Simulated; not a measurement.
# Run report: C3H6BNO, geometry relaxation (part 1 of 3)

The run: geometry relaxation of C3H6BNO, SMILES C=CC1(N)BO1. Method and program: RKS PBE0/def2-SVP.

It belongs to a series of runs on one base structure; here: end point B relaxed. Figures and captions count atoms from 1; the log counts them from 0 in places.

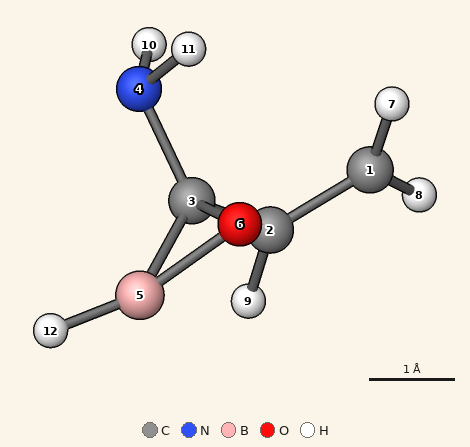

Fig. 1: The input geometry (ball-and-stick view, seen at a tilt; atoms are numbered from 1 in the order of the input).

### Input file
```yaml
crystal:
  periodic: [false, false, false]
  atoms:
    - { symbol: C, position_ang: [-0.2952, -1.6574, 1.2164] }
    - { symbol: C, position_ang: [-0.6985, -0.3986, 0.7809] }
    - { symbol: C, position_ang: [0.1283, 0.3713, -0.1948] }
    - { symbol: "N", position_ang: [0.3857, -0.1603, -1.535] }
    - { symbol: B, position_ang: [0.4347, 1.8953, 0.0325] }
    - { symbol: O, position_ang: [1.3563, 0.7715, 0.3616] }
    - { symbol: H, position_ang: [0.6071, -2.0721, 0.8735] }
    - { symbol: H, position_ang: [-0.9459, -2.1372, 1.886] }
    - { symbol: H, position_ang: [-1.6259, 0.0561, 1.1641] }
    - { symbol: H, position_ang: [-0.15987, -0.94214, -1.75258] }
    - { symbol: H, position_ang: [1.43793, -0.48408, -1.43402] }
    - { symbol: H, position_ang: [0.2558, 2.9246, -0.5053] }
basis:
  gaussian: { orbitals: def2-SVP }
hamiltonian:
  xc: pbe0
relax:
  f_tol: 0.015
  max_steps: 40
output:
  orbitals: {}
```

Run on 2 threads of Intel Xeon (Granite Rapids), 16 GiB of memory available, shared host.

Launch command:
```bash
dft run input.yaml --threads 2 --pin off --max-ram 3072MiB --backend cpu --events-out ev --progress --plain --runs-dir out
```

### Log
```
The last accepted step is kept in [file] (removed where the run ends without a failure and the disk answers)
Engine: dft, x86_64-unknown-linux-gnu
Functional definition: PBE0
  parameter a = 0.25
  parameter kappa = 0.804
  parameter beta = 0.06672455060314922
  exchange = (1 - a)*pbe_x(kappa = kappa, mu = beta*pi^2/3) + a*exact_x
  correlation = pbe_c(beta = beta)
1299 factors; integrals over basis functions are off by at most 2.8e-4 eV
mean field evaluation 1: about -7398.1224 eV, gradient 5.5e1 eV
mean field evaluation 2: about -7388.6585 eV, gradient 8.6e1 eV
mean field evaluation 4: about -7405.0729 eV, gradient 5.5e0 eV
mean field evaluation 8: about -7405.1937 eV, gradient 4.5e-1 eV
mean field evaluation 16: about -7405.1943 eV, gradient 8.1e-5 eV
mean field -7405.19425957 eV, -272.1358696182 hartree, gradient 8.1e-5 eV, S^2 0.000000; 0 other end points of the search recorded, 0 dependent functions left out
the calculation of the forces begins
reference -7405.19428765 eV, -272.1358706501 hartree; 22, 22 occupied and 92, 92 virtual orbitals, 1299 factors
relax step   1: F+E_penalty+E_count = -7405.19425957 eV  Δ(F+E_penalty+E_count) = +0.000e0 eV  max|allowed force component| = 5.139e0 eV/Å  Δτ_max = 0.0000 Å  (29 SCF iters, accepted)
these checks for a lower state are left out or cut short: starts, cluster_reference, orbital_swaps, neighbouring_geometries, increment
1299 factors; integrals over basis functions are off by at most 2.8e-4 eV
mean field -7406.17194214 eV, -272.1717987899 hartree, gradient 2.3e-5 eV, S^2 0.000000; 0 other end points of the search recorded, 0 dependent functions left out
[... from here on the field's lines of each further geometry are left out, up to the last ...]
relax step   2: F+E_penalty+E_count = -7406.17194214 eV  Δ(F+E_penalty+E_count) = -9.777e-1 eV  max|allowed force component| = 2.270e0 eV/Å  Δτ_max = 0.1909 Å  (31 SCF iters, accepted)
relax step   3: F+E_penalty+E_count = -7406.36623364 eV  Δ(F+E_penalty+E_count) = -1.943e-1 eV  max|allowed force component| = 1.278e0 eV/Å  Δτ_max = 0.1947 Å  (31 SCF iters, accepted)
relax step   4: F+E_penalty+E_count = -7406.44103993 eV  Δ(F+E_penalty+E_count) = -7.481e-2 eV  max|allowed force component| = 5.827e-1 eV/Å  Δτ_max = 0.2000 Å  (30 SCF iters, accepted)
relax step   5: F+E_penalty+E_count = -7406.45870040 eV  Δ(F+E_penalty+E_count) = -1.766e-2 eV  max|allowed force component| = 4.790e-1 eV/Å  Δτ_max = 0.1999 Å  (30 SCF iters, accepted)
relax step   6: F+E_penalty+E_count = -7406.51133768 eV  Δ(F+E_penalty+E_count) = -5.264e-2 eV  max|allowed force component| = 2.951e-1 eV/Å  Δτ_max = 0.1629 Å  (31 SCF iters, accepted)
relax step   7: F+E_penalty+E_count = -7406.57139307 eV  Δ(F+E_penalty+E_count) = -6.006e-2 eV  max|allowed force component| = 2.084e-1 eV/Å  Δτ_max = 0.2000 Å  (30 SCF iters, accepted)
relax step   8: F+E_penalty+E_count = -7406.63780968 eV  Δ(F+E_penalty+E_count) = -6.642e-2 eV  max|allowed force component| = 4.449e-1 eV/Å  Δτ_max = 0.1961 Å  (29 SCF iters, accepted)
relax step   9: F+E_penalty+E_count = -7406.68689905 eV  Δ(F+E_penalty+E_count) = -4.909e-2 eV  max|allowed force component| = 9.539e-1 eV/Å  Δτ_max = 0.1981 Å  (29 SCF iters, accepted)
relax step  10: F+E_penalty+E_count = -7406.72496869 eV  Δ(F+E_penalty+E_count) = -3.807e-2 eV  max|allowed force component| = 9.156e-1 eV/Å  Δτ_max = 0.1947 Å  (30 SCF iters, accepted)
relax step  11: F+E_penalty+E_count = -7406.82055716 eV  Δ(F+E_penalty+E_count) = -9.559e-2 eV  max|allowed force component| = 4.328e-1 eV/Å  Δτ_max = 0.1995 Å  (29 SCF iters, accepted)
relax step  12: F+E_penalty+E_count = -7406.90640217 eV  Δ(F+E_penalty+E_count) = -8.585e-2 eV  max|allowed force component| = 6.179e-1 eV/Å  Δτ_max = 0.2000 Å  (30 SCF iters, accepted)
relax step  13: F+E_penalty+E_count = -7406.93942732 eV  Δ(F+E_penalty+E_count) = -3.303e-2 eV  max|allowed force component| = 5.706e-1 eV/Å  Δτ_max = 0.2000 Å  (32 SCF iters, accepted)
relax step  14: F+E_penalty+E_count = -7406.95793682 eV  Δ(F+E_penalty+E_count) = -1.851e-2 eV  max|allowed force component| = 4.795e-1 eV/Å  Δτ_max = 0.0643 Å  (30 SCF iters, accepted)
relax step  15: F+E_penalty+E_count = -7406.97032898 eV  Δ(F+E_penalty+E_count) = -1.239e-2 eV  max|allowed force component| = 2.336e-1 eV/Å  Δτ_max = 0.0360 Å  (32 SCF iters, accepted)
relax step  16: F+E_penalty+E_count = -7406.98790564 eV  Δ(F+E_penalty+E_count) = -1.758e-2 eV  max|allowed force component| = 2.545e-1 eV/Å  Δτ_max = 0.1246 Å  (31 SCF iters, accepted)
relax step  17: F+E_penalty+E_count = -7406.99759660 eV  Δ(F+E_penalty+E_count) = -9.691e-3 eV  max|allowed force component| = 2.365e-1 eV/Å  Δτ_max = 0.0952 Å  (31 SCF iters, accepted)
relax step  18: F+E_penalty+E_count = -7406.96615109 eV  Δ(F+E_penalty+E_count) = +3.145e-2 eV  max|allowed force component| = 2.153e0 eV/Å  Δτ_max = 0.1993 Å  (31 SCF iters, rejected (line search))
relax step  19: F+E_penalty+E_count = -7407.01993288 eV  Δ(F+E_penalty+E_count) = -2.234e-2 eV  max|allowed force component| = 2.214e-1 eV/Å  Δτ_max = 0.0996 Å  (31 SCF iters, accepted)
relax step  20: F+E_penalty+E_count = -7407.03045730 eV  Δ(F+E_penalty+E_count) = -1.052e-2 eV  max|allowed force component| = 5.258e-1 eV/Å  Δτ_max = 0.0879 Å  (32 SCF iters, accepted)
relax step  21: F+E_penalty+E_count = -7406.96124025 eV  Δ(F+E_penalty+E_count) = +6.922e-2 eV  max|allowed force component| = 3.575e0 eV/Å  Δτ_max = 0.1460 Å  (33 SCF iters, rejected (line search))
relax step  22: F+E_penalty+E_count = -7407.06490510 eV  Δ(F+E_penalty+E_count) = -3.445e-2 eV  max|allowed force component| = 8.847e-1 eV/Å  Δτ_max = 0.0730 Å  (32 SCF iters, accepted)
relax step  23: F+E_penalty+E_count = -7407.10419442 eV  Δ(F+E_penalty+E_count) = -3.929e-2 eV  max|allowed force component| = 8.341e-1 eV/Å  Δτ_max = 0.0750 Å  (32 SCF iters, accepted)
relax step  24: F+E_penalty+E_count = -7407.12947550 eV  Δ(F+E_penalty+E_count) = -2.528e-2 eV  max|allowed force component| = 4.840e-1 eV/Å  Δτ_max = 0.1125 Å  (33 SCF iters, accepted)
relax step  25: F+E_penalty+E_count = -7407.14589648 eV  Δ(F+E_penalty+E_count) = -1.642e-2 eV  max|allowed force component| = 5.691e-1 eV/Å  Δτ_max = 0.0965 Å  (33 SCF iters, accepted)
relax step  26: F+E_penalty+E_count = -7407.15785986 eV  Δ(F+E_penalty+E_count) = -1.196e-2 eV  max|allowed force component| = 2.609e-1 eV/Å  Δτ_max = 0.1023 Å  (32 SCF iters, accepted)
relax step  27: F+E_penalty+E_count = -7407.16569548 eV  Δ(F+E_penalty+E_count) = -7.836e-3 eV  max|allowed force component| = 2.056e-1 eV/Å  Δτ_max = 0.0444 Å  (34 SCF iters, accepted)
relax step  28: F+E_penalty+E_count = -7407.17008193 eV  Δ(F+E_penalty+E_count) = -4.386e-3 eV  max|allowed force component| = 2.126e-1 eV/Å  Δτ_max = 0.0499 Å  (34 SCF iters, accepted)
relax step  29: F+E_penalty+E_count = -7407.17156172 eV  Δ(F+E_penalty+E_count) = -1.480e-3 eV  max|allowed force component| = 7.157e-2 eV/Å  Δτ_max = 0.0299 Å  (34 SCF iters, accepted)
relax step  30: F+E_penalty+E_count = -7407.17240949 eV  Δ(F+E_penalty+E_count) = -8.478e-4 eV  max|allowed force component| = 5.296e-2 eV/Å  Δτ_max = 0.0190 Å  (34 SCF iters, accepted)
relax step  31: F+E_penalty+E_count = -7407.17272966 eV  Δ(F+E_penalty+E_count) = -3.202e-4 eV  max|allowed force component| = 2.280e-2 eV/Å  Δτ_max = 0.0114 Å  (27 SCF iters, accepted)
the calculation of the forces begins
reference -7407.17283987 eV, -272.2085811032 hartree; 22, 22 occupied and 92, 92 virtual orbitals, 1299 factors
relax step  32: F+E_penalty+E_count = -7407.17281118 eV  Δ(F+E_penalty+E_count) = -8.152e-5 eV  max|allowed force component| = 7.248e-3 eV/Å  Δτ_max = 0.0094 Å  (26 SCF iters, accepted)
```

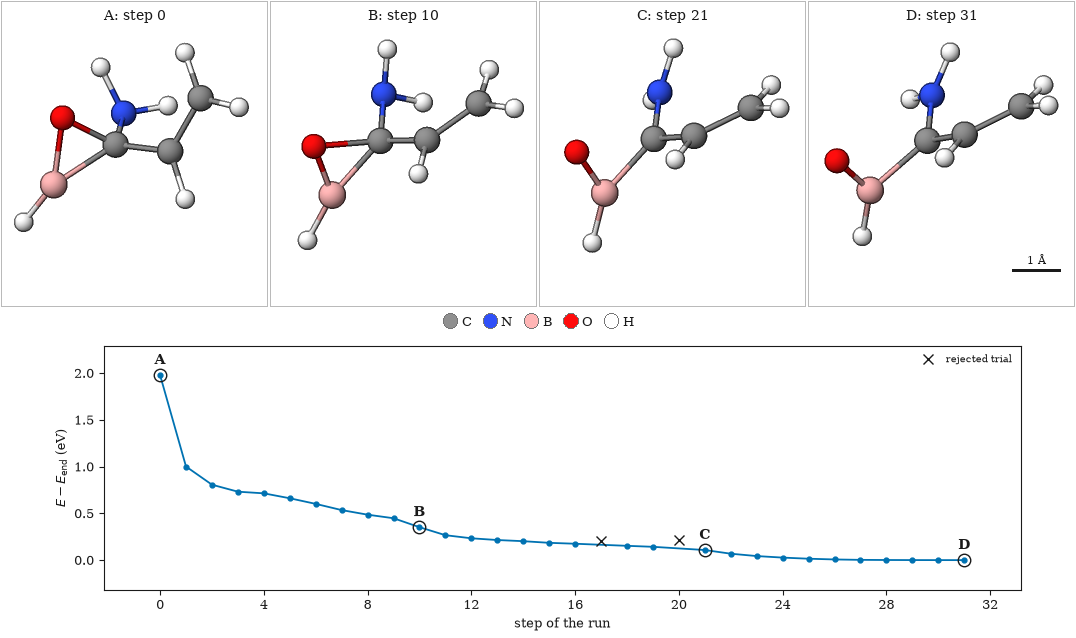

Fig. 2: Frames of the relaxation (ball-and-stick view, seen at a tilt) above the curves, on which the letters mark them (the first geometry is step 0 here and step 1 in the log).

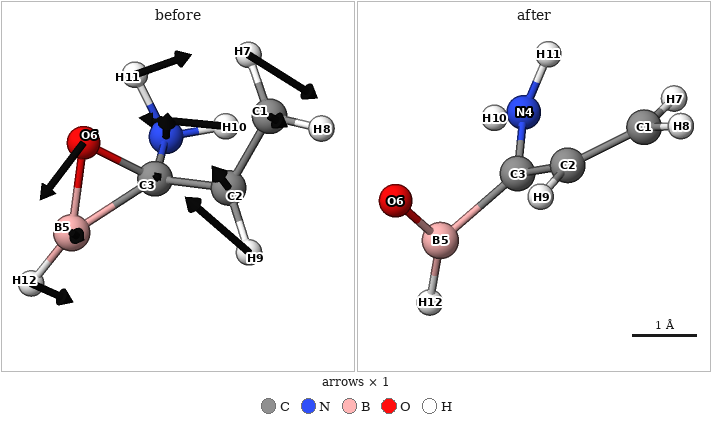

Fig. 3: Before (left) and after (right) the relaxation, at one scale (ball-and-stick view, seen at a tilt). The black arrows give the displacements, at true length. The largest move after the best rigid fit is that of H9, 1.57 Å. Largest moves by element: H 1.57 Å, O 1.15 Å, N 0.53 Å, C 0.51 Å, B 0.37 Å. Among the contacts that change: C3–O6 1.406 → 2.122 Å, B5–O6 1.490 → 1.278 Å, C3–N4 1.465 → 1.320 Å, N4–H11 1.106 → 1.017 Å. Bonds break: C3–O6 (1.41 → 2.12 Å). Among the angles that change: C3–B5–O6 54.6° → 94.2°, C3–N4–H11 101.0° → 121.4°, O6–B5–H12 148.9° → 135.5°. The energy falls by 1.979 eV in 31 geometry steps. Largest force component: 5.1 eV/Å at the start, 0.0072 eV/Å at the end. The line search rejected the trial steps at points 17, 20 (counted from 0) and went back. (Atoms are counted from 1 in the order of the input.)

```
1299 factors; integrals over basis functions are off by at most 7.9e-4 eV
mean field -7407.17281118 eV, -272.2085800489 hartree, gradient 2.4e-5 eV, S^2 0.000000; 1 other end points of the search recorded, 0 dependent functions left out
the calculation of the forces begins
reference -7407.17283987 eV, -272.2085811032 hartree; 22, 22 occupied and 92, 92 virtual orbitals, 1299 factors
Total energy: -7407.17283987 eV, -272.2085811032 hartree
Atom 0 at    -0.620025    -1.739025     1.046816 Å, force    -0.005904     0.003780     0.000554 eV/Å
Atom 1 at    -0.254499    -0.448911     0.991415 Å, force    -0.003830    -0.001393     0.007229 eV/Å
Atom 2 at     0.112144     0.237869    -0.240200 Å, force     0.007057    -0.006280    -0.004825 eV/Å
Atom 3 at     0.701890    -0.466683    -1.188052 Å, force    -0.002062     0.004660     0.007248 eV/Å
Atom 4 at     0.153054     1.841158    -0.268716 Å, force     0.003568    -0.003094    -0.004268 eV/Å
Atom 5 at     1.135111     1.923555     0.544415 Å, force    -0.003741    -0.000936     0.000549 eV/Å
Atom 6 at    -0.655723    -2.375075     0.156674 Å, force     0.002617     0.000740    -0.000964 eV/Å
Atom 7 at    -0.943712    -2.191080     1.987103 Å, force     0.000780    -0.000640     0.000909 eV/Å
Atom 8 at    -0.280915     0.179940     1.883822 Å, force     0.003590    -0.002005    -0.001551 eV/Å
Atom 9 at     0.898687    -0.055516    -2.092739 Å, force     0.000479     0.001809    -0.002762 eV/Å
Atom 10 at     1.125787    -1.370474    -0.991421 Å, force     0.000307    -0.000588    -0.001996 eV/Å
Atom 11 at    -0.491341     2.631221    -0.935815 Å, force    -0.002862     0.003947    -0.000124 eV/Å
Dipole moment:    -0.152905    -0.989342    -0.477412 e Å
```

### Trajectory as extended XYZ (Å, eV, eV/Å), 32 frames, from step=1 to step=32
```
12
Properties=species:S:1:pos:R:3:forces:R:3 step=1 energy=-7405.19426
C    -0.2952   -1.6574    1.2164   -1.9122   4.5014  -1.3521
C    -0.6985   -0.3986    0.7809    0.7907  -3.0250   0.4976
C     0.1283    0.3713   -0.1948   -1.1717   0.6675  -0.1557
N     0.3857   -0.1603   -1.5350    3.7160   1.1902   1.5524
B     0.4347    1.8953    0.0325    1.6772  -5.1394  -0.9036
O     1.3563    0.7715    0.3616   -0.5620   4.0621   0.0823
H     0.6071   -2.0721    0.8735    1.3606  -0.8670  -0.4617
H    -0.9459   -2.1372    1.8860   -0.6774  -1.1567   1.2095
H    -1.6259    0.0561    1.1641    0.1510  -0.1900  -0.1026
H    -0.1599   -0.9421   -1.7526   -1.1653  -1.6601  -0.3229
H     1.4379   -0.4841   -1.4340   -2.6530   0.6198  -0.6408
H     0.2558    2.9246   -0.5053    0.4462   0.9972   0.5976
12
Properties=species:S:1:pos:R:3:forces:R:3 step=2 energy=-7406.17194
C    -0.3225   -1.6571    1.2022   -0.6553   1.3653  -0.1721
C    -0.7032   -0.4431    0.7560    0.1963  -0.6886   0.1111
C     0.1309    0.3679   -0.1917   -0.9897   0.3471  -0.3567
N     0.3961   -0.1856   -1.5075    1.4515   0.0040   0.4513
B     0.4247    1.8769   -0.0739    1.2809  -1.9946   0.1655
O     1.3426    0.8927    0.3863   -0.8783   2.2697  -0.6141
H     0.5872   -2.1117    0.8301    0.3495  -0.3102   0.0868
H    -0.9175   -2.1239    1.9860    0.0303  -0.4415  -0.0694
H    -1.6567   -0.0185    1.0977    0.1718   0.0817   0.0932
H    -0.1619   -1.0058   -1.6978   -0.1849  -0.2850   0.0177
H     1.4016   -0.4753   -1.4886   -0.9841   0.1734  -0.2447
H     0.3590    3.0505   -0.4055    0.2122  -0.5212   0.5313
12
Properties=species:S:1:pos:R:3:forces:R:3 step=3 energy=-7406.36623
C    -0.3079   -1.6108    1.2144   -0.5380  -1.0750   0.2539
C    -0.6977   -0.4284    0.7541   -0.0288   0.6905   0.0595
C     0.0955    0.3799   -0.2331   -0.2191  -0.3701  -0.3097
N     0.4010   -0.2463   -1.5048   -0.7142  -0.1581   0.1316
B     0.4180    1.8575   -0.1344   -0.1249   1.2782  -0.0493
O     1.3196    0.9874    0.3067    0.5394  -0.0698   0.2793
H     0.6563   -2.0505    0.9093   -0.3174  -0.0506   0.0534
H    -1.0097   -2.2234    1.8463    0.9184   0.5780  -0.2885
H    -1.6133    0.0251    1.1575   -0.0701  -0.0968  -0.2551
H    -0.1537   -1.0948   -1.6447    0.1520   0.2485   0.0700
H     1.3739   -0.5127   -1.5115    0.4951  -0.1352  -0.0157
H     0.3984    3.0839   -0.2666   -0.0924  -0.8395   0.0708
```

Timing: the PBE0/def2-SVP relaxation behind this (12 atoms in its input) took 74 s of wall time on 2 threads of Intel Xeon 6975P-C (Granite Rapids). The machine was shared, so the time is rough. The program was a development build.
